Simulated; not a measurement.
# NbSnPt in the AlB2 type: electron–phonon coupling and resistivity

Aim: how strongly do electrons couple to phonons in NbSnPt in the AlB2 type, and what resistivity does that give?

Method: DFT PBE, scalar-relativistic, plane waves, PAW; PAW set soft_1.

The structure was built from a prototype and need not be the compound's stable phase.

### Step 1. The starting structure

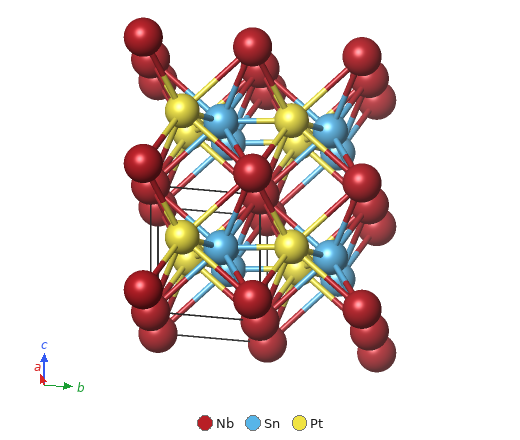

The starting structure, seen from a free direction (niobium red, tin blue, platinum yellow). 2×2×2 cells are drawn. Some periodic images of atoms are drawn too.

### Step 2. Rough relaxation

Large forces or a large pressure at the start call for a first relaxation with loose thresholds.

The input, input.yaml:

```yaml
crystal:
  lattice:
    - [4.04151, 0.0, 0.0]
    - [-2.02075, 3.50005, 0.0]
    - [0.0, 0.0, 4.24359]
  atoms:
    - { symbol: Nb, position: [0.0, 0.0, 0.0] }
    - { symbol: Sn, position: [0.33333333, 0.66666667, 0.5] }
    - { symbol: Pt, position: [0.66666667, 0.33333333, 0.5] }
kpoints:
  mp_grid: { grid: [6, 6, 6] }
hamiltonian:
  xc: pbe
  pseudopotentials: { kind: paw, paw: { folder: soft_1 } }
scf:
  occupations: { method: gaussian, width: 0.1 }
output:
  forces: true
  stress: true
  eigenvalues: true
relax:
  adjacent_minimum: "off"
  f_tol: 0.05
  max_steps: 80
  cell: { stress_tol: 0.5 }
```

On the command line:

```console
> dft run input.yaml --threads 4 --pin off --max-ram 12288MiB --backend cpu --events-out ev --progress --plain --runs-dir out
```

Numbers of over 12 decimals in the logs are rounded to 6 here.

What it wrote:

```text
The last accepted step is kept in <dir> (removed where the run ends without a failure and the disk answers)
Engine: dft, aarch64-unknown-linux-gnu
Pseudopotentials: kind: paw
Pseudopotential: Nb, paw, valence charge 13, recommended cutoff 420 eV (normal), soft_1/Nb.paw
Pseudopotential: Sn, paw, valence charge 14, recommended cutoff 420 eV (normal), soft_1/Sn.paw
Pseudopotential: Pt, paw, valence charge 18, recommended cutoff 420 eV (normal), soft_1/Pt.paw
Functional definition: PBE
  parameter kappa = 0.804
  parameter beta = 0.066725
  exchange = pbe_x(kappa = kappa, mu = beta*pi^2/3)
  correlation = pbe_c(beta = beta)
Crystal: 3 atoms, lattice volume = 60.028 Å³
Basis set: ecut = 420 eV, 1191 PW (Γ), exchange–correlation on 60×60×60 points (8 copies of the dense FFT grid, shifted against one another)
Bands: 27, of which v1, the nominal top of the filled ones, is band 23 counted from 1 (22 counted from 0)
Symmetry: 12 space group operations
Space group: P-6m2 (ITA 187), of the structure as read, at distance tolerance 3.9e-5 Å
k-points: 28 of 216 (time reversal used)
Non-local potential: Nb, projectors of the file, l = 0: 3, l = 1: 2, l = 2: 2, l = 3: 1
Non-local potential: Sn, projectors of the file, l = 0: 2, l = 1: 2, l = 2: 2, l = 3: 1
Non-local potential: Pt, projectors of the file, l = 0: 3, l = 1: 2, l = 2: 2, l = 3: 1
PAW form: soft (Blöchl's): semilocal exchange-correlation on the pseudo side does not see the compensation charge
PAW one-centre angular grid: Nb, 590 points (default); XC on 64 Gauss nodes
PAW one-centre angular grid: Sn, 590 points (default); XC on 64 Gauss nodes
PAW one-centre angular grid: Pt, 590 points (default); XC on 64 Gauss nodes
Initial density: superposition of atomic densities (chi_scale 0.1, normalization cell, long waves kept (reshape's long-wave potential 0.00 eV rms))
Initial wavefunctions: pseudopotential atomic-orbital guess
Functional: x = pbe(κ = 0.804, μ = 0.219515), c = pbe(β = 0.066725)
SCF iter   1: F=—  HF=-23101.419754 eV  |F-HF|=—  |Δ(HF+E_count)|=         —  Δρ=1.05e-1  dr2=9.19e0  ethr=3.10e-3  ⟨swp⟩=5.9  Hψ=3113  notcnv=0
preconditioner: auto → Kerker (q_TF=auto, 2.600 Å⁻¹)  [metal: Δε(μ)=0.036 eV  Ē_g=11.765 eV  σ=0.100 eV  W_gap=0.20  n_scr=20 (ndim 8)  ℏωp=25.8 eV  f_vac=0.000  D(μ)=4.02/eV (n_scr^D=52)]
SCF iter   2: F=—  HF=-23099.934622 eV  |F-HF|=—  |Δ(HF+E_count)|=    1.49e0  Δρ=4.60e-2  dr2=1.74e0  ethr=3.10e-3  ⟨swp⟩=2.0  Hψ=1580  notcnv=0  defer=3
SCF iter   3: F=—  HF=-23099.607058 eV  |F-HF|=—  |Δ(HF+E_count)|=   3.28e-1  Δρ=8.78e-3  dr2=4.47e-2  ethr=3.10e-3  ⟨swp⟩=2.0  Hψ=1127  notcnv=0  defer=3
SCF iter   4: F=—  HF=-23099.603170 eV  |F-HF|=—  |Δ(HF+E_count)|=   3.89e-3  Δρ=1.52e-3  dr2=2.12e-3  ethr=9.94e-5  ⟨swp⟩=2.1  Hψ=1516  notcnv=0  defer=3
SCF iter   5: F=—  HF=-23099.602958 eV  |F-HF|=—  |Δ(HF+E_count)|=   2.12e-4  Δρ=5.75e-4  dr2=3.29e-4  ethr=4.72e-6  ⟨swp⟩=2.8  Hψ=1186  notcnv=0  defer=3
SCF iter   6: F=—  HF=-23099.602914 eV  |F-HF|=—  |Δ(HF+E_count)|=   4.40e-5  Δρ=1.52e-4  dr2=2.73e-5  ethr=7.32e-7  ⟨swp⟩=2.1  Hψ=971  notcnv=0  defer=3
SCF iter   7: F=—  HF=-23099.602906 eV  |F-HF|=—  |Δ(HF+E_count)|=   7.27e-6  Δρ=5.69e-5  dr2=2.70e-6  ethr=6.06e-8  ⟨swp⟩=2.0  Hψ=1100  notcnv=0  defer=3
SCF iter   8: F=—  HF=-23099.602906 eV  |F-HF|=—  |Δ(HF+E_count)|=   6.52e-7  Δρ=1.45e-5  dr2=1.94e-7  ethr=5.99e-9  ⟨swp⟩=2.0  Hψ=1134  notcnv=0  defer=3
SCF iter   9: F=-23099.602906 eV  HF=-23099.602906 eV  |F-HF|=3.77e-9  |Δ(HF+E_count)|=   1.43e-8  Δρ=3.41e-6  dr2=1.02e-8  ethr=2.22e-10  ⟨swp⟩=6.7  Hψ=3017  notcnv=0
SCF 1 converged in 9 iterations: F = -23099.602906 eV  dr2 = 1.02e-8
  greatest PAW one-centre occupation: 1.000 electrons in one spin orbital (limit 2), on the Pt atom at site 2 (counted from 0), in its partial waves of l = 0
relax step   1: F+E_penalty+E_count = -23099.60290569 eV  Δ(F+E_penalty+E_count) = +0.000e0 eV  max|allowed force component| = 1.419e-16 eV/Å  Δτ_max = 0.0000 Å  P = +17.565 GPa  Ω = 60.028 Å³  (9 SCF iters, dr2 threshold 1.00e-7 eV, accepted)
Crystal: 3 atoms, lattice volume = 63.561 Å³
Basis set: ecut = 420 eV, 1207 PW (Γ), exchange–correlation on 60×60×60 points (8 copies of the dense FFT grid, shifted against one another)
Initial density: handed on by an earlier stage of this run
Initial wavefunctions: those handed on with the density
iter 1 solved again at ethr=5.01e-5 eV; its pass at ethr=3.10e-3 eV (dr2=2.25e-2 eV) is discarded
SCF iter   1: F=—  HF=-23100.609704 eV  |F-HF|=—  |Δ(HF+E_count)|=         —  Δρ=6.18e-3  dr2=2.28e-2  ethr=5.01e-5  ⟨swp⟩=1.1  Hψ=4331  notcnv=0
preconditioner: auto → Kerker (q_TF=auto, 2.576 Å⁻¹)  [metal: Δε(μ)=0.032 eV  Ē_g=11.352 eV  σ=0.100 eV  W_gap=0.18  n_scr=20 (ndim 8)  ℏωp=25.1 eV  f_vac=0.000  D(μ)=3.28/eV (n_scr^D=26)]
SCF iter   2: F=—  HF=-23100.608686 eV  |F-HF|=—  |Δ(HF+E_count)|=   1.02e-3  Δρ=3.63e-3  dr2=8.93e-3  ethr=5.01e-5  ⟨swp⟩=1.0  Hψ=756  notcnv=0
SCF iter   3: F=—  HF=-23100.607704 eV  |F-HF|=—  |Δ(HF+E_count)|=   9.82e-4  Δρ=6.80e-4  dr2=5.63e-4  ethr=1.98e-5  ⟨swp⟩=2.0  Hψ=989  notcnv=0
SCF iter   4: F=—  HF=-23100.607575 eV  |F-HF|=—  |Δ(HF+E_count)|=   1.29e-4  Δρ=2.10e-4  dr2=4.64e-5  ethr=1.25e-6  ⟨swp⟩=2.0  Hψ=1012  notcnv=0
SCF iter   5: F=—  HF=-23100.607576 eV  |F-HF|=—  |Δ(HF+E_count)|=   2.26e-7  Δρ=6.87e-5  dr2=3.29e-6  ethr=1.03e-7  ⟨swp⟩=2.0  Hψ=1160  notcnv=0
SCF iter   6: F=—  HF=-23100.607575 eV  |F-HF|=—  |Δ(HF+E_count)|=   3.74e-7  Δρ=2.00e-5  dr2=3.24e-7  ethr=7.31e-9  ⟨swp⟩=2.3  Hψ=1117  notcnv=0
SCF iter   7: F=-23100.607575 eV  HF=-23100.607575 eV  |F-HF|=6.55e-11  |Δ(HF+E_count)|=   1.21e-8  Δρ=3.82e-6  dr2=9.71e-9  ethr=6.67e-10  ⟨swp⟩=5.9  Hψ=2883  notcnv=0
SCF 2 converged in 7 iterations: F = -23100.607575 eV  dr2 = 9.71e-9
relax step   2: F+E_penalty+E_count = -23100.60757523 eV  Δ(F+E_penalty+E_count) = -1.005e0 eV  max|allowed force component| = 3.732e-16 eV/Å  Δτ_max = 0.0000 Å  P = +0.096 GPa  Ω = 63.561 Å³  energy of the carried Pulay correction = -8.946e-4 eV  (7 SCF iters, dr2 threshold 3.00e-7 eV, accepted)
Crystal: 3 atoms, lattice volume = 62.001 Å³
Basis set: ecut = 420 eV, 1195 PW (Γ), exchange–correlation on 60×60×60 points (8 copies of the dense FFT grid, shifted against one another)
iter 1 solved again at ethr=1.09e-4 eV; its pass at ethr=3.10e-3 eV (dr2=4.88e-2 eV) is discarded
SCF iter   1: F=—  HF=-23101.014970 eV  |F-HF|=—  |Δ(HF+E_count)|=         —  Δρ=6.64e-3  dr2=4.84e-2  ethr=1.09e-4  ⟨swp⟩=1.2  Hψ=4045  notcnv=0
[...]
iter 5 did not close the SCF: its close was put off for the readings that it lacked (scf_convergence_deferred on its scf_iter line)
SCF iter   5: F=-23101.007131 eV  HF=-23101.007132 eV  |F-HF|=9.04e-8  |Δ(HF+E_count)|=   5.38e-7  Δρ=1.77e-5  dr2=1.75e-7  ethr=6.59e-9  ⟨swp⟩=2.1  Hψ=1179  notcnv=0
SCF iter   6: F=-23101.007132 eV  HF=-23101.007132 eV  |F-HF|=3.86e-9  |Δ(HF+E_count)|=   1.30e-8  Δρ=4.48e-6  dr2=8.87e-9  ethr=3.89e-10  ⟨swp⟩=3.0  Hψ=2828  notcnv=0
SCF 3 converged in 6 iterations: F = -23101.007132 eV  dr2 = 8.87e-9
relax step   3: F+E_penalty+E_count = -23101.00713156 eV  Δ(F+E_penalty+E_count) = -3.996e-1 eV  max|allowed force component| = 1.234e-16 eV/Å  Δτ_max = 0.0000 Å  P = -0.937 GPa  Ω = 62.001 Å³  energy of the carried Pulay correction = -6.007e-4 eV  (6 SCF iters, dr2 threshold 3.00e-7 eV, accepted)
[...]
relax step   4: F+E_penalty+E_count = -23101.34096367 eV  Δ(F+E_penalty+E_count) = -3.338e-1 eV  max|allowed force component| = 1.943e-16 eV/Å  Δτ_max = 0.0000 Å  P = -0.782 GPa  Ω = 60.068 Å³  energy of the carried Pulay correction = -2.073e-4 eV  (6 SCF iters, dr2 threshold 3.00e-7 eV, accepted)
[...]
relax step   5: F+E_penalty+E_count = -23101.64730898 eV  Δ(F+E_penalty+E_count) = -3.063e-1 eV  max|allowed force component| = 4.973e-17 eV/Å  Δτ_max = 0.0000 Å  P = +0.031 GPa  Ω = 58.100 Å³  energy of the carried Pulay correction = +2.105e-4 eV  (6 SCF iters, dr2 threshold 3.00e-7 eV, accepted)
[...]
relax step   6: F+E_penalty+E_count = -23101.93333686 eV  Δ(F+E_penalty+E_count) = -2.860e-1 eV  max|allowed force component| = 5.551e-17 eV/Å  Δτ_max = 0.0000 Å  P = +0.986 GPa  Ω = 56.252 Å³  energy of the carried Pulay correction = +6.133e-4 eV  (6 SCF iters, dr2 threshold 3.00e-7 eV, accepted)
[...]
relax step   7: F+E_penalty+E_count = -23102.12560769 eV  Δ(F+E_penalty+E_count) = -1.923e-1 eV  max|allowed force component| = 2.024e-16 eV/Å  Δτ_max = 0.0000 Å  P = +2.513 GPa  Ω = 54.544 Å³  energy of the carried Pulay correction = +9.928e-4 eV  (6 SCF iters, dr2 threshold 3.00e-7 eV, accepted)
[...]
relax step   8: F+E_penalty+E_count = -23102.13620717 eV  Δ(F+E_penalty+E_count) = -1.060e-2 eV  max|allowed force component| = 1.257e-16 eV/Å  Δτ_max = 0.0000 Å  P = -3.019 GPa  Ω = 56.019 Å³  energy of the carried Pulay correction = +5.857e-4 eV  (6 SCF iters, dr2 threshold 3.00e-7 eV, accepted)
[...]
relax step   9: F+E_penalty+E_count = -23102.14639898 eV  Δ(F+E_penalty+E_count) = -1.019e-2 eV  max|allowed force component| = 8.635e-17 eV/Å  Δτ_max = 0.0000 Å  P = +0.014 GPa  Ω = 55.054 Å³  energy of the carried Pulay correction = +8.395e-4 eV  (6 SCF iters, dr2 threshold 3.00e-7 eV, accepted)
Basis set: ecut = 420 eV, 1085 PW (Γ), exchange–correlation on 64×64×48 points (8 copies of the dense FFT grid, shifted against one another)
Initial wavefunctions: pseudopotential atomic-orbital guess (no wavefunctions were taken with the density)
iter 1 solved again at ethr=1.61e-7 eV; its pass at ethr=3.10e-3 eV (dr2=7.24e-5 eV) is discarded
SCF iter   1: F=—  HF=-23102.152164 eV  |F-HF|=—  |Δ(HF+E_count)|=         —  Δρ=1.46e-3  dr2=4.47e-5  ethr=1.61e-7  ⟨swp⟩=3.1  Hψ=4891  notcnv=0
preconditioner: auto → Kerker (q_TF=auto, 2.638 Å⁻¹)  [metal: Δε(μ)=0.046 eV  Ē_g=11.948 eV  σ=0.100 eV  W_gap=0.26  n_scr=20 (ndim 8)  ℏωp=27.0 eV  f_vac=0.000  D(μ)=2.43/eV (n_scr^D=26)]
SCF iter   2: F=—  HF=-23102.153379 eV  |F-HF|=—  |Δ(HF+E_count)|=   1.22e-3  Δρ=7.44e-4  dr2=1.02e-5  ethr=9.94e-8  ⟨swp⟩=1.0  Hψ=757  notcnv=0
SCF iter   3: F=—  HF=-23102.153788 eV  |F-HF|=—  |Δ(HF+E_count)|=   4.09e-4  Δρ=5.09e-5  dr2=9.75e-8  ethr=2.27e-8  ⟨swp⟩=1.9  Hψ=1299  notcnv=0
SCF iter   4: F=—  HF=-23102.153790 eV  |F-HF|=—  |Δ(HF+E_count)|=   1.45e-6  Δρ=5.36e-6  dr2=3.57e-9  ethr=2.17e-10  ⟨swp⟩=2.9  Hψ=1505  notcnv=0
iter 5 did not close the SCF: its close was put off for the readings that it lacked (scf_convergence_deferred on its scf_iter line)
SCF iter   5: F=-23102.153790 eV  HF=-23102.153790 eV  |F-HF|=5.82e-11  |Δ(HF+E_count)|=   1.45e-8  Δρ=7.77e-7  dr2=2.54e-10  ethr=7.92e-12  ⟨swp⟩=2.4  Hψ=1098  notcnv=0
SCF iter   6: F=-23102.153790 eV  HF=-23102.153790 eV  |F-HF|=0.00e0  |Δ(HF+E_count)|=  2.18e-11  Δρ=2.32e-7  dr2=2.35e-11  ethr=1.00e-12  ⟨swp⟩=2.9  Hψ=2632  notcnv=0
SCF 10 converged in 6 iterations: F = -23102.153790 eV  dr2 = 2.35e-11
relax step  10: F+E_penalty+E_count = -23102.15378958 eV  Δ(F+E_penalty+E_count) = -7.391e-3 eV  max|allowed force component| = 1.681e-16 eV/Å  Δτ_max = 0.0000 Å  P = +0.293 GPa  Ω = 55.054 Å³  stress off target by 4.66e-1 GPa  SCF on the basis re-selected at this cell (its energy is not comparable with the rows above)  (6 SCF iters)
basis re-selected at this cell: Δ(F+E_penalty+E_count) = -7.391e-3 eV, ΔP = +0.279 GPa vs the last step (what re-selecting the basis moved, of the pressure what is left beyond the Pulay correction that the steps carried, after the strain that the cell walked since its last selection, with what the two solves' SCF thresholds leave and, on support functions, any second-order correction that the steps lacked; it is no measure of the basis error at this ecutwfc). The dense FFT grid was sized anew with the basis: this SCF ran on 32×32×24 points, the steps before it on 30×30×30, so part of this shift can come from that change (see relax.cell in the input reference). [rest of the remark cut]
SCF converged after 6 iterations
Free energy (F): -23102.153790 eV
Harris-Foulkes:  -23102.153790 eV  (|F-HF|=0.00e0)
Internal energy: -23102.141630 eV  (E = F + TS)
E sigma→0 (E₀):  -23102.147710 eV
Entropy (-TS):   -0.012160 eV (-4.053 meV/atom)
Fermi energy:    18.378020 eV
--- Per-component energies (eV) ---
  E_band       = -280.734525
  E_kinetic    = 1137.515881
  E_local      = -3192.445742  (includes V_loc(G=0)·N_el)
  E_nonlocal   = 443.935742
  E_hartree    = 1321.920551
  E_xc         = -524.089674
  E_vxc        = -552.764972  (∫ρ·V_xc dr)
  E_paw        = -16936.976386  (= ΣΔE_a)
  E_vpaw       = -760.817857  (= ΣTr[D̂ρ^β])
  E_aug_tail   = 0.001430  (compensation charges beyond the density's cutoff)
  E_ewald      = -5352.003432
  E_smearing   = -0.012160  (= −TS)
  E_closure    = 0.000000  (closes the sum)
  Σ components = -23102.153790   (vs F -23102.153790, Δ=0.00e0)
--- Forces (eV/Å), atoms counted from 1 ---
  atom   1  Nb     0.00000000    -0.00000000    -0.00000000
  atom   2  Sn     0.00000000    -0.00000000    -0.00000000
  atom   3  Pt    -0.00000000     0.00000000     0.00000000
  max |Σ_I F_I| component: 2.73e-16 eV/Å
--- Stress (GPa, compression-positive) ---
        0.465685       0.000000      -0.000000
        0.000000       0.465685       0.000000
       -0.000000       0.000000      -0.053759
  P = ⅓ Tr σ = 0.2925 GPa (2.925 kbar)
--- Band table (eV; the first three rows and the last of 28) ---
  k-point 0: bands = [... 19 lower, 16.0641, 16.1023, 16.1023, 19.1089, 20.0714, 20.0714, 22.2272, 22.2272]
  k-point 1: bands = [... 19 lower, 16.8071, 16.8911, 16.8911, 19.3031, 19.3031, 19.3491, 21.2806, 23.4563]
  k-point 2: bands = [... 19 lower, 17.5978, 17.8373, 17.8373, 18.7680, 18.7680, 20.0108, 20.5362, 22.4294]
  k-point 27: bands = [... 19 lower, 15.7102, 16.8612, 17.2333, 17.8573, 20.1089, 20.1694, 20.5035, 20.6833]
--- Relaxed structure (9 steps of the walk, 9 accepted, 1 SCFs on fresh bases) ---
  F+E_penalty+E_count = -23102.15378958 eV   max|allowed force component| = 1.681e-16 eV/Å   (the final SCF, on the basis selected at the relaxed cell)
  cell:  # Å, volume = 55.0537 Å³
    - [4.591871, -3.2798605709034424e-6, 1.1468535351601934e-17]
    - [-2.295932, 3.976678, -5.734260581586248e-18]
    - [1.2041975455845731e-17, 0, 3.014924]
  atoms:
    - { symbol: Nb, position: [0, 0, 0] }
    - { symbol: Sn, position: [0.333333, 0.666667, 0.500000] }
    - { symbol: Pt, position: [0.666667, 0.333333, 0.500000] }
```

Elapsed: 14 s, on 4 threads of Arm Neoverse V1, shared host; peak memory 0.42 GiB.

The steps of the relaxation:

| step | energy less that of the first step (eV) | largest force component (eV/Å) | pressure (GPa) | volume (Å³) |
| --- | --- | --- | --- | --- |
| 1 | 0.0000 | 0.0000 | 17.57 | 60.03 |
| 2 | -1.0047 | 0.0000 | 0.10 | 63.56 |
| 3 | -1.4042 | 0.0000 | -0.94 | 62.00 |
| 4 | -1.7381 | 0.0000 | -0.78 | 60.07 |
| 5 | -2.0444 | 0.0000 | 0.03 | 58.10 |
| 6 | -2.3304 | 0.0000 | 0.99 | 56.25 |
| 7 | -2.5227 | 0.0000 | 2.51 | 54.54 |
| 8 | -2.5333 | 0.0000 | -3.02 | 56.02 |
| 9 | -2.5435 | 0.0000 | 0.01 | 55.05 |
| 10* | -2.5509 | 0.0000 | 0.29 | 55.05 |

Relaxation steps marked * repeat the geometry before them on a plane-wave basis chosen anew for their cell, so energy and pressure can jump there.

Forces are held to the 12 operations that the run works with; a distortion that breaks them can't arise in this run.

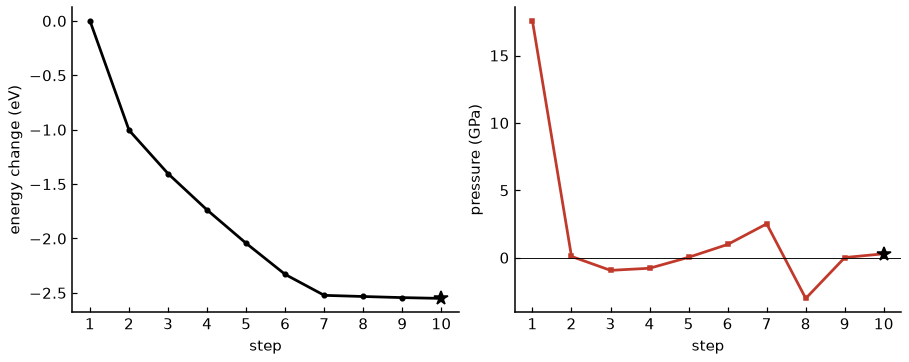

Energy and pressure along the relaxation. Stars mark steps on a basis chosen anew.

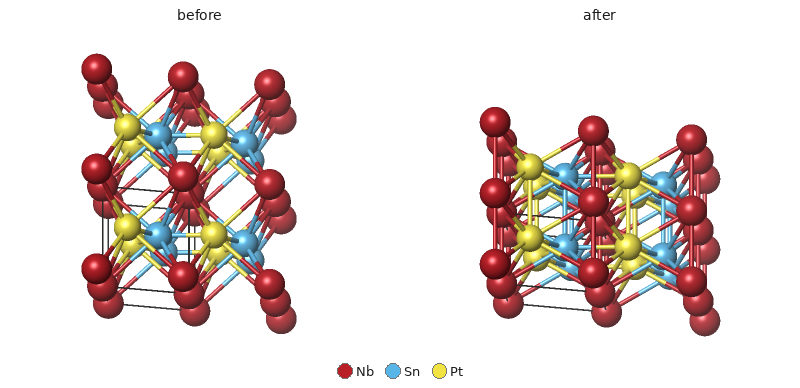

Before and after, at one scale.

| cell as run | before | after | change |
| --- | --- | --- | --- |
| a (Å) | 4.042 | 4.592 | +13.6 % |
| b (Å) | 4.042 | 4.592 | +13.6 % |
| c (Å) | 4.244 | 3.015 | -29.0 % |
| volume (Å³/atom) | 20.01 | 18.35 | -8.3 % |

Final coordinates:

```xyz
3
Lattice="4.5919 0.0000 0.0000 -2.2959 3.9767 0.0000 0.0000 0.0000 3.0149" Properties=species:S:1:pos:R:3 pbc="T T T"
Nb    0.0000    0.0000    0.0000
Sn    0.0000    2.6511    1.5075
Pt    2.2959    1.3256    1.5075
```

This step gave:

```yaml
pressure: 0.2925 GPa
volume_per_atom: 18.35 Å³/atom
metallic_on_mesh: yes
gap_on_the_k_mesh: 0 eV
```

The largest force is now zero by symmetry and the largest stress component 0.47 GPa.

### Step 3. Relaxing cell and atoms

Lattice constant and positions set the bands and the force constants, so the cell is relaxed first.

input.yaml, the sections that differ from step 2:

```yaml
crystal:
  lattice:
    - [4.5918706127, -3.2799e-06, 0.0]
    - [-2.2959324659, 3.9766782415, 0.0]
    - [0.0, 0.0, 3.0149236827]
  atoms:
    - { symbol: Nb, position: [0.0, 0.0, 0.0] }
    - { symbol: Sn, position: [0.3333333333, 0.6666666667, 0.5] }
    - { symbol: Pt, position: [0.6666666667, 0.3333333333, 0.5] }
kpoints:
  mp_grid: { grid: [9, 9, 10] }
relax:
  adjacent_minimum: "off"
  f_tol: 0.005
  max_steps: 80
  cell: { stress_tol: 0.05 }
# hamiltonian, scf, output: as in step 2
```

What it wrote:

```text
[the first part of the log is left out]
  E_vxc        = -552.650082  (∫ρ·V_xc dr)
  E_paw        = -16936.972407  (= ΣΔE_a)
  E_vpaw       = -760.809626  (= ΣTr[D̂ρ^β])
  E_aug_tail   = 0.001424  (compensation charges beyond the density's cutoff)
  E_ewald      = -5348.811913
  E_smearing   = -0.014615  (= −TS)
  E_closure    = -0.000000  (closes the sum)
  Σ components = -23102.137518   (vs F -23102.137518, Δ=0.00e0)
[...]
--- Stress (GPa, compression-positive) ---
        0.001713      -0.000000       0.000000
       -0.000000       0.001713       0.000000
        0.000000       0.000000      -0.011910
  P = ⅓ Tr σ = -0.0028 GPa (-0.028 kbar)
--- Band table (eV; the first three rows and the last of 72) ---
[...]
--- Relaxed structure (3 steps of the walk, 2 accepted, 1 SCFs on fresh bases) ---
[...]
cell:  # Å, volume = 55.1545 Å³
    - [4.595305, -3.2823380295933873e-6, 0.0]
    - [-2.297650, 3.979653, 0.0]
    - [0.0, 0.0, 3.015931]
  atoms:
    - { symbol: Nb, position: [0, 0, 0.0] }
    - { symbol: Sn, position: [0.333333, 0.666667, 0.500000] }
    - { symbol: Pt, position: [0.666667, 0.333333, 0.500000] }
```

The job ended after 15 s (4 threads; peak memory 0.48 GiB; 56 s of CPU time).

Little changed from the start: no atom moved by 0.005 Å and no cell edge by 0.1 %.

This step gave:

- pressure: -0.002828 GPa
- volume per atom: 18.38 Å³/atom

The largest force is now zero by symmetry and the largest stress component 0.012 GPa.

(Continued in part 2 of 3.)

[Logs are printed without paths, hosts, clocks, repeated set-up lines and the standing remarks that a program may print on its own settings, such as how far it seeks lower states.]

[Hosts, paths, dates, database ids (printed as entryN), source tags and the programs' standing remarks are cut or masked in the printed files.]
